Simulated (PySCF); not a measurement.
**Run report: C3H4F2, excited-state calculation**

C3H4F2, computed with TDA (BLYP)/cc-pVDZ, RKS (PySCF 2.14.0).

The geometry comes from this level: GFN2-xTB.

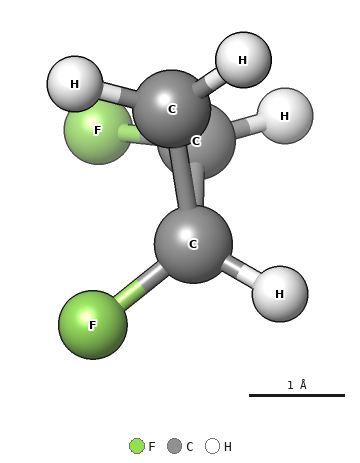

Figure 1. The structure as given in the input (ball-and-stick view, seen at an oblique angle).

**Input (input.py)**
```python
from pyscf import gto, dft, tdscf

mol = gto.M(
    atom='''
F        0.599830       0.690430      -1.695050
C        0.579830       0.523100      -0.348670
C        0.248910      -0.838030       0.185010
C       -0.731510       0.285490       0.338350
F       -1.867740       0.243600      -0.402260
H        1.329770       1.149500       0.120100
H       -0.000990      -1.586470      -0.551750
H        0.770460      -1.207880       1.052610
H       -0.928560       0.740260       1.301650
''',
    basis='cc-pvdz',
    verbose=3,
    max_memory=1860,
)

mf = dft.RKS(mol)
mf.xc = 'blyp'
mf.conv_tol = 1e-06
mf.grids.level = 4
mf.kernel()

etot = mf.e_tot
print('E(%s) = %.9f' % ('BLYP', etot))

td = tdscf.TDA(mf)
td.nstates = 3
td.kernel()
td.analyze()
roots = td.e * 27.211386
osc = td.oscillator_strength()
print('state   eV      nm      f')
for i, (w, f) in enumerate(zip(roots, osc), 1):
    print('%3d %9.4f %8.1f %9.5f' % (i, w, 1239.842 / w, f))
```

Run as:
```bash
OMP_NUM_THREADS=1 python input.py
```

**Log**
```
converged SCF energy = -316.277448682448
E(BLYP) = -316.277448682
Excitation energies (eV)
[6.90408718 7.34040462 7.89502402]

** Singlet excitation energies and oscillator strengths **
state   eV      nm      f
  1    6.9041    179.6   0.00249
  2    7.3404    168.9   0.00556
  3    7.8950    157.0   0.01990
```

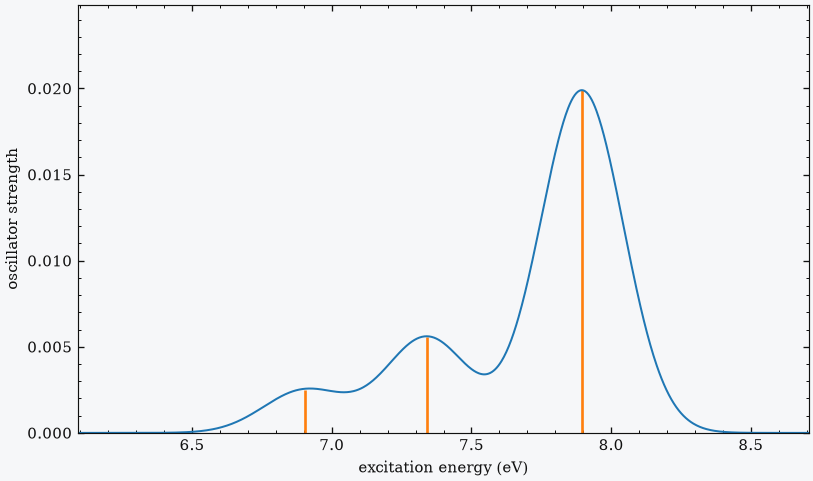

Figure 2. Computed excitations as sticks (degenerate states added up, dark ones marked on the axis), with a Gaussian envelope of 0.35 eV full width at half maximum, scaled to the tallest. Of the 3 states the lowest lies at 6.90 eV (f = 0.002); the strongest line is at 7.90 eV, or 157 nm (f = 0.020).

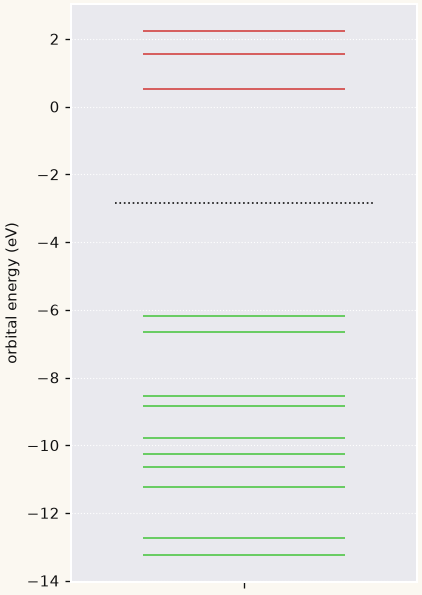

Figure 3. Orbital energies near the frontier; the dotted line parts filled from empty levels, and levels within 0.02 eV of each other stand side by side. Highest filled −6.19 eV, lowest empty 0.53 eV, 6.72 eV apart.

**Summary**

| quantity | value |
| --- | --- |
| outcome | converged |
| total energy | −316.277449 hartree |
| basis functions | 90 |
| HOMO | −6.19 eV |
| LUMO | 0.53 eV |
| dipole moment | 2.21 D |
| lowest excitation | 6.90 eV |
| hardware | 1 thread of Arm Neoverse V1, 24 GiB of memory available, shared host |
| wall time | 68 s |
| peak memory | 0.62 GiB |
